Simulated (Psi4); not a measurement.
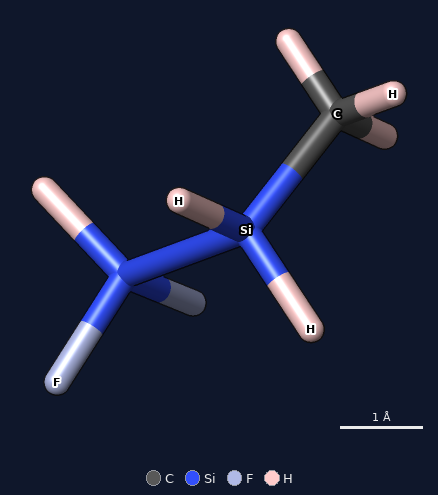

The structure as given in the input (stick view, seen at a tilt). Bond lengths as drawn: C–H 1.09 Å, C–Si 1.87 Å, F–Si 1.59 to 1.60 Å, H–Si 1.48 to 1.49 Å and Si–Si 2.34 Å.

Run report: CH₆F₂Si₂, single-point calculation

System: CH₆F₂Si₂.
Method: MP2/6-31G*, RHF (Psi4 1.11).

The geometry comes from this level: PBE0-D4/def2-TZVP.

Input file (input.inp)
```
memory 1600 MB

molecule m {
  C     -1.201900     0.555800     1.159700
  Si    -0.084000     0.821700    -0.321600
  Si     1.152100    -1.117600    -0.774200
  F      0.151700    -2.342900    -0.993500
  F      1.979700    -0.947500    -2.126700
  H     -1.781500     1.457600     1.368100
  H     -0.619700     0.313200     2.051300
  H     -1.899500    -0.263600     0.974200
  H      0.884600     1.924000    -0.066100
  H     -0.873200     1.165400    -1.535900
  H      2.116800    -1.539000     0.272600
  symmetry c1
}

set globals {
  basis           6-31G*
  scf_type        df
  num_frozen_docc 13
  basis_guess     true
}

energy('mp2')
```

Machine: 1 thread of Intel Xeon (Granite Rapids), 16 GiB of memory available, shared host.

Launched with:
```bash
psi4 -i input.inp -o input.out -n 1
```

What the program printed
```
Psi4 1.11 release

  //>>>>>>>>>>>>>>>>>>>>>>>>>>>>>>>>>>>//
  //       Guess SCF, 3-21g Basis      //
  //<<<<<<<<<<<<<<<<<<<<<<<<<<<<<<<<<<<//

   => Loading Basis Set <=

    Name: 3-21G
    Role: ORBITAL
    Keyword: BASIS

         ---------------------------------------------------------
                           SCF Castup computation
         ---------------------------------------------------------
                                   SCF
                              RHF Reference
                        1 Threads,   1525 MiB Core
         ---------------------------------------------------------

  ==> Geometry <==

    Molecular point group: c1
    Full point group: C1

    Geometry (in Angstrom), charge = 0, multiplicity = 1:

       Center              X                  Y                   Z               Mass
    ------------   -----------------  -----------------  -----------------  -----------------
         C           -1.681937494085     1.100807993779     1.810886721301    12.000000000000
         SI          -0.564037494085     1.366707993779     0.329586721301    27.976926534650
         SI           0.672062505915    -0.572592006221    -0.123013278699    27.976926534650
         F           -0.328337494085    -1.797892006221    -0.342313278699    18.998403162730
         F            1.499662505915    -0.402492006221    -1.475513278699    18.998403162730
         H           -2.261537494085     2.002607993779     2.019286721301     1.007825032230
         H           -1.099737494085     0.858207993779     2.702486721301     1.007825032230
         H           -2.379537494085     0.281407993779     1.625386721301     1.007825032230
         H            0.404562505915     2.469007993779     0.585086721301     1.007825032230
         H           -1.353237494085     1.710407993779    -0.884713278699     1.007825032230
         H            1.636762505915    -0.993992006221     0.923786721301     1.007825032230

  Running in c1 symmetry.

  Rotational constants: A =      0.16805  B =      0.05787  C =      0.04704 [cm^-1]
  Rotational constants: A =   5038.07197  B =   1734.92891  C =   1410.20650 [MHz]
  Nuclear repulsion =  301.557082841753527

  Charge       = 0
  Multiplicity = 1
  Electrons    = 58
  Nalpha       = 29
  Nbeta        = 29

  ==> Algorithm <==

  SCF Algorithm Type is DF.
  DIIS enabled.
  MOM disabled.
  Fractional occupation disabled.
  Guess Type is SAD.
  Energy threshold   = 1.00e-08
  Density threshold  = 1.00e-08
  Integral threshold = 1.00e-12

  ==> Primary Basis <==

  Basis Set: 3-21G
    Blend: 3-21G
    Number of shells: 41
    Number of basis functions: 65
    Number of Cartesian functions: 65
    Spherical Harmonics?: false
    Max angular momentum: 1

   => Loading Basis Set <=

    Name: (3-21G AUX)
    Role: JKFIT
    Keyword: DF_BASIS_SCF

  ==> Integral Setup <==

  DFHelper Memory: AOs need 0.026 GiB; user supplied 1.118 GiB.
  SCF_SUBTYPE=INCORE selected. In-core MEM_DF algorithm will be used.
  Using in-core AOs.

  ==> MemDFJK: Density-Fitted J/K Matrices <==

    J tasked:                   Yes
    K tasked:                   Yes
    wK tasked:                   No
    Memory [MiB]:              1144
    Algorithm:                 Core
    Schwarz Cutoff:           1E-12
    Mask sparsity (%):       8.2840
    Fitting Condition:        1E-10

   => Auxiliary Basis Set <=

  Basis Set: (3-21G AUX)
    Blend: DEF2-UNIVERSAL-JKFIT
    Number of shells: 187
    Number of basis functions: 705
    Number of Cartesian functions: 705
    Spherical Harmonics?: false
    Max angular momentum: 4

  Minimum eigenvalue in the overlap matrix is 1.2136787538E-02.
  Reciprocal condition number of the overlap matrix is 2.8117264662E-03.
    Using symmetric orthogonalization.

  ==> Pre-Iterations <==

  SCF Guess: Superposition of Atomic Densities via on-the-fly atomic UHF (no occupation information).

   -------------------------
    Irrep   Nso     Nmo
   -------------------------
     A         65      65
   -------------------------
    Total      65      65
   -------------------------

  ==> Iterations <==

                           Total Energy        Delta E     RMS |[F,P]|

   @DF-RHF iter SAD:  -812.67054392341868   -8.12671e+02   0.00000e+00
   @DF-RHF iter   1:  -813.77039729586954   -1.09985e+00   6.73402e-03 DIIS/ADIIS
   @DF-RHF iter   2:  -813.84231483961059   -7.19175e-02   3.62855e-03 DIIS/ADIIS
   @DF-RHF iter   3:  -813.85847458412388   -1.61597e-02   3.82092e-04 DIIS/ADIIS
   @DF-RHF iter   4:  -813.85909856599960   -6.23982e-04   9.54294e-05 DIIS
   @DF-RHF iter   5:  -813.85913094429145   -3.23783e-05   2.91799e-05 DIIS
   @DF-RHF iter   6:  -813.85913410158059   -3.15729e-06   5.13692e-06 DIIS
   @DF-RHF iter   7:  -813.85913424976513   -1.48185e-07   1.31327e-06 DIIS
   @DF-RHF iter   8:  -813.85913426001980   -1.02547e-08   2.94507e-07 DIIS
   @DF-RHF iter   9:  -813.85913426046932   -4.49518e-10   1.01473e-07 DIIS
   @DF-RHF iter  10:  -813.85913426049581   -2.64890e-11   2.45959e-08 DIIS
   @DF-RHF iter  11:  -813.85913426049831   -2.50111e-12   4.25470e-09 DIIS
  Energy and wave function converged.

  ==> Post-Iterations <==

    Orbital Energies [Eh]
    ---------------------

    Doubly Occupied:

       1A    -68.395611     2A    -68.301232     3A    -26.145589
       4A    -26.144090     5A    -11.174557     6A     -6.197514
       7A     -6.116809     8A     -4.293562     9A     -4.293474
      10A     -4.293052    11A     -4.212530    12A     -4.211844
      13A     -4.211503    14A     -1.585514    15A     -1.563632
      16A     -0.971605    17A     -0.789611    18A     -0.718952
      19A     -0.673742    20A     -0.673336    21A     -0.655365
      22A     -0.626488    23A     -0.613183    24A     -0.585027
      25A     -0.581741    26A     -0.547271    27A     -0.483790
      28A     -0.475023    29A     -0.411673

    Virtual:

      30A      0.121268    31A      0.142564    32A      0.184180
      33A      0.250913    34A      0.263420    35A      0.267526
      36A      0.295722    37A      0.307048    38A      0.319318
      39A      0.354727    40A      0.427168    41A      0.487783
      42A      0.498077    43A      0.500087    44A      0.585025
      45A      0.605173    46A      0.619707    47A      0.701913
      48A      1.013073    49A      1.034250    50A      1.070915
      51A      1.300447    52A      1.310298    53A      1.334313
      54A      1.357386    55A      1.386231    56A      1.400821
      57A      1.977479    58A      2.220336    59A      2.291545
      60A      2.294874    61A      2.407724    62A      2.427141
      63A      2.464225    64A      3.622936    65A      3.941542

    Final Occupation by Irrep:
              A
    DOCC [    29 ]
    NA   [    29 ]
    NB   [    29 ]

  @DF-RHF Final Energy:  -813.85913426049831

   => Energetics <=

    Nuclear Repulsion Energy =            301.5570828417535267
    One-Electron Energy =               -1730.9377920548827205
    Two-Electron Energy =                 615.5215749526308855
    Total Energy =                       -813.8591342604983083

Computation Completed

  //>>>>>>>>>>>>>>>>>>>>>>>>>>>>>>>>>>>//
  //                SCF                //
  //<<<<<<<<<<<<<<<<<<<<<<<<<<<<<<<<<<<//

   => Loading Basis Set <=

    Name: 6-31G*
    Role: ORBITAL
    Keyword: BASIS

         ---------------------------------------------------------
                                   SCF
                              RHF Reference
                        1 Threads,   1525 MiB Core
         ---------------------------------------------------------

  ==> Geometry <==

    Molecular point group: c1
    Full point group: C1

    Geometry (in Angstrom), charge = 0, multiplicity = 1:

       Center              X                  Y                   Z               Mass
    ------------   -----------------  -----------------  -----------------  -----------------
         C           -1.681937494085     1.100807993779     1.810886721301    12.000000000000
         SI          -0.564037494085     1.366707993779     0.329586721301    27.976926534650
         SI           0.672062505915    -0.572592006221    -0.123013278699    27.976926534650
         F           -0.328337494085    -1.797892006221    -0.342313278699    18.998403162730
         F            1.499662505915    -0.402492006221    -1.475513278699    18.998403162730
         H           -2.261537494085     2.002607993779     2.019286721301     1.007825032230
         H           -1.099737494085     0.858207993779     2.702486721301     1.007825032230
         H           -2.379537494085     0.281407993779     1.625386721301     1.007825032230
         H            0.404562505915     2.469007993779     0.585086721301     1.007825032230
         H           -1.353237494085     1.710407993779    -0.884713278699     1.007825032230
         H            1.636762505915    -0.993992006221     0.923786721301     1.007825032230

  Running in c1 symmetry.

  Rotational constants: A =      0.16805  B =      0.05787  C =      0.04704 [cm^-1]
  Rotational constants: A =   5038.07197  B =   1734.92891  C =   1410.20650 [MHz]
  Nuclear repulsion =  301.557082841753527

  Charge       = 0
  Multiplicity = 1
  Electrons    = 58
  Nalpha       = 29
  Nbeta        = 29

  ==> Algorithm <==

  SCF Algorithm Type is DF.
  DIIS enabled.
  MOM disabled.
  Fractional occupation disabled.
  Guess Type is SAD.
  Energy threshold   = 1.00e-08
  Density threshold  = 1.00e-08
  Integral threshold = 1.00e-12

  ==> Primary Basis <==

  Basis Set: 6-31G*
    Blend: 6-31G*
    Number of shells: 46
    Number of basis functions: 95
    Number of Cartesian functions: 95
    Spherical Harmonics?: false
    Max angular momentum: 2

   => Loading Basis Set <=

    Name: (6-31G* AUX)
    Role: JKFIT
    Keyword: DF_BASIS_SCF

  Computing basis projection from 3-21G to 6-31G*

  ==> Integral Setup <==

  DFHelper Memory: AOs need 0.047 GiB; user supplied 1.118 GiB.
  SCF_SUBTYPE=INCORE selected. In-core MEM_DF algorithm will be used.
  Using in-core AOs.

  ==> MemDFJK: Density-Fitted J/K Matrices <==

    J tasked:                   Yes
    K tasked:                   Yes
    wK tasked:                   No
    Memory [MiB]:              1144
    Algorithm:                 Core
    Schwarz Cutoff:           1E-12
    Mask sparsity (%):       4.1219
    Fitting Condition:        1E-10

   => Auxiliary Basis Set <=

  Basis Set: (6-31G* AUX)
    Blend: CC-PVDZ-JKFIT
    Number of shells: 198
    Number of basis functions: 653
    Number of Cartesian functions: 653
    Spherical Harmonics?: false
    Max angular momentum: 3

  Minimum eigenvalue in the overlap matrix is 4.3968952838E-03.
  Reciprocal condition number of the overlap matrix is 6.9573299016E-04.
    Using symmetric orthogonalization.

  ==> Pre-Iterations <==

  SCF Guess: Orbitals guess was supplied from a previous computation.

   -------------------------
    Irrep   Nso     Nmo
   -------------------------
     A         95      95
   -------------------------
    Total      95      95
   -------------------------

  ==> Iterations <==

                           Total Energy        Delta E     RMS |[F,P]|

   @DF-RHF iter   0:  -817.90749875588733   -8.17907e+02   2.42479e-02
   @DF-RHF iter   1:  -818.19446376732890   -2.86965e-01   1.27951e-03 DIIS/ADIIS
   @DF-RHF iter   2:  -818.20320119282269   -8.73743e-03   4.06518e-04 DIIS/ADIIS
   @DF-RHF iter   3:  -818.20403256299585   -8.31370e-04   1.82796e-04 DIIS/ADIIS
   @DF-RHF iter   4:  -818.20419737706266   -1.64814e-04   3.76985e-05 DIIS
   @DF-RHF iter   5:  -818.20421000088504   -1.26238e-05   9.95253e-06 DIIS
   @DF-RHF iter   6:  -818.20421131060630   -1.30972e-06   2.00611e-06 DIIS
   @DF-RHF iter   7:  -818.20421134735795   -3.67517e-08   6.02471e-07 DIIS
   @DF-RHF iter   8:  -818.20421135006347   -2.70552e-09   1.13549e-07 DIIS
   @DF-RHF iter   9:  -818.20421135022252   -1.59048e-10   2.26091e-08 DIIS
   @DF-RHF iter  10:  -818.20421135022798   -5.45697e-12   7.67985e-09 DIIS
  Energy and wave function converged.

  ==> Post-Iterations <==

    Orbital Energies [Eh]
    ---------------------

    Doubly Occupied:

       1A    -68.842629     2A    -68.766729     3A    -26.295216
       4A    -26.294834     5A    -11.225405     6A     -6.191229
       7A     -6.127929     8A     -4.299195     9A     -4.297920
      10A     -4.296318    11A     -4.234075    12A     -4.233920
      13A     -4.233390    14A     -1.596736    15A     -1.578314
      16A     -0.962553    17A     -0.791991    18A     -0.711874
      19A     -0.704645    20A     -0.686069    21A     -0.668717
      22A     -0.650711    23A     -0.633093    24A     -0.580142
      25A     -0.577004    26A     -0.549881    27A     -0.482358
      28A     -0.471191    29A     -0.410028

    Virtual:

      30A      0.113930    31A      0.133736    32A      0.176708
      33A      0.210021    34A      0.239106    35A      0.255078
      36A      0.261616    37A      0.275174    38A      0.286267
      39A      0.313220    40A      0.352093    41A      0.393171
      42A      0.404848    43A      0.426930    44A      0.494531
      45A      0.519323    46A      0.524749    47A      0.577291
      48A      0.699540    49A      0.733415    50A      0.773508
      51A      0.808653    52A      0.853287    53A      0.880612
      54A      0.889259    55A      0.910345    56A      0.970506
      57A      0.990895    58A      1.057194    59A      1.152797
      60A      1.157968    61A      1.188956    62A      1.206658
      63A      1.275437    64A      1.350345    65A      1.395959
      66A      1.446490    67A      1.468369    68A      1.519076
      69A      1.546769    70A      1.585082    71A      1.661109
      72A      1.673946    73A      1.719197    74A      1.835276
      75A      2.010476    76A      2.013058    77A      2.017236
      78A      2.118398    79A      2.131941    80A      2.141901
      81A      2.147789    82A      2.149764    83A      2.315865
      84A      2.345563    85A      2.491717    86A      2.520946
      87A      2.588655    88A      2.591862    89A      3.176859
      90A      3.218627    91A      3.283044    92A      3.315402
      93A      4.396261    94A      4.594137    95A      4.787627

    Final Occupation by Irrep:
              A
    DOCC [    29 ]
    NA   [    29 ]
    NB   [    29 ]

  @DF-RHF Final Energy:  -818.20421135022798

   => Energetics <=

    Nuclear Repulsion Energy =            301.5570828417535267
    One-Electron Energy =               -1736.7343967014880945
    Two-Electron Energy =                 616.9731025095065888
    Total Energy =                       -818.2042113502279790

Computation Completed

Properties will be evaluated at   0.000000,   0.000000,   0.000000 [a0]

Properties computed using the SCF density matrix

 Multipole Moments:

 ------------------------------------------------------------------------------------
     Multipole            Electronic (a.u.)      Nuclear  (a.u.)        Total (a.u.)
 ------------------------------------------------------------------------------------

 L = 1.  Multiply by 2.5417464519 to convert [e a0] to [Debye]
 Dipole X            :          5.5779858           -5.8393948           -0.2614090
 Dipole Y            :         -7.4976187            8.0250312            0.5274125
 Dipole Z            :         -7.4483440            8.2547580            0.8064141
 Magnitude           :                                                    0.9983999

 ------------------------------------------------------------------------------------

	total time  =          2 seconds =       0.03 minutes

  //>>>>>>>>>>>>>>>>>>>>>>>>>>>>>>>>>>>//
  //               DFMP2               //
  //<<<<<<<<<<<<<<<<<<<<<<<<<<<<<<<<<<<//

   => Loading Basis Set <=

    Name: (6-31G* AUX)
    Role: RIFIT
    Keyword: DF_BASIS_MP2

	 --------------------------------------------------------
	                          DF-MP2
	      2nd-Order Density-Fitted Moller-Plesset Theory
	              RMP2 Wavefunction,   1 Threads

	 --------------------------------------------------------

   => Auxiliary Basis Set <=

  Basis Set: (6-31G* AUX)
    Blend: CC-PVDZ-RI
    Number of shells: 138
    Number of basis functions: 404
    Number of Cartesian functions: 468
    Spherical Harmonics?: true
    Max angular momentum: 3

	 --------------------------------------------------------
	                 NBF =    95, NAUX =   404
	 --------------------------------------------------------
	   CLASS    FOCC     OCC    AOCC    AVIR     VIR    FVIR
	   PAIRS      13      29      16      66      66       0
	 --------------------------------------------------------

	-----------------------------------------------------------
	 ==================> DF-MP2 Energies <====================
	-----------------------------------------------------------
	 Reference Energy          =    -818.2042113502279790 [Eh]
	 Singles Energy            =      -0.0000000000000000 [Eh]
	 Same-Spin Energy          =      -0.1598829707703008 [Eh]
	 Opposite-Spin Energy      =      -0.4740706239563813 [Eh]
	 Correlation Energy        =      -0.6339535947266821 [Eh]
	 Total Energy              =    -818.8381649449546558 [Eh]
	-----------------------------------------------------------
	 ================> DF-SCS-MP2 Energies <==================
	-----------------------------------------------------------
	 SCS Same-Spin Scale       =       0.3333333333333333 [-]
	 SCS Opposite-Spin Scale   =       1.2000000000000000 [-]
	 SCS Same-Spin Energy      =      -0.0532943235901003 [Eh]
	 SCS Opposite-Spin Energy  =      -0.5688847487476575 [Eh]
	 SCS Correlation Energy    =      -0.6221790723377577 [Eh]
	 SCS Total Energy          =    -818.8263904225657370 [Eh]
	-----------------------------------------------------------

	total time  =          0 seconds =       0.00 minutes

    Psi4 run time: 0:00:01.77
```

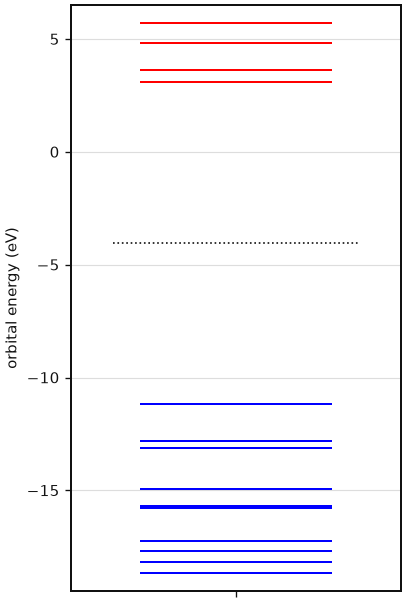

Orbital energies near the frontier (SCF reference); the dotted line parts filled from empty levels, and levels within 0.02 eV of each other stand side by side. Highest filled −11.16 eV, lowest empty 3.10 eV, 14.26 eV apart.

Results in brief

```csv
quantity,value
outcome,converged
total energy,−818.838165 hartree
SCF energy,−818.204211 hartree
MP2 energy,−818.838165 hartree
correlation energy,−0.633954 hartree
basis functions,95
HOMO of the SCF reference,−11.16 eV
LUMO of the SCF reference,3.10 eV
wall time,2.5 s
peak memory,0.27 GiB
```
